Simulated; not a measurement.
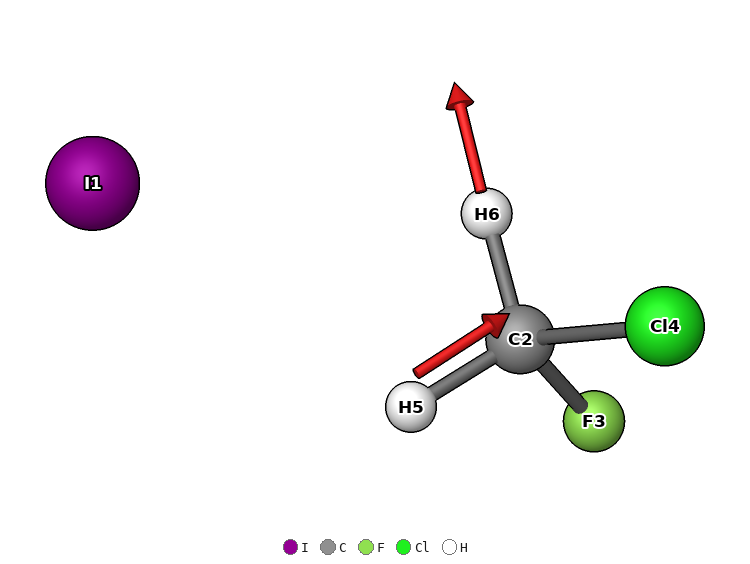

The arrows show one normal mode. Charge −1, singlet. Harmonic vibrations computed with RKS PBE0-D4/def2-TZVPD, core potentials on I at a stationary point of the same level.

> What kind of motion is it?

Mostly out-of-phase stretching of 2 C–H bonds.

> Estimate its harmonic wavenumber.

3210 cm⁻¹; it is mode 12 of 12 counted from the lowest.

Run time: the PBE0-D4/def2-TZVPD vibrational analysis behind this (6 atoms in its input) took 59 s (wall time) on 4 threads (processor not recorded). The program was a development build.
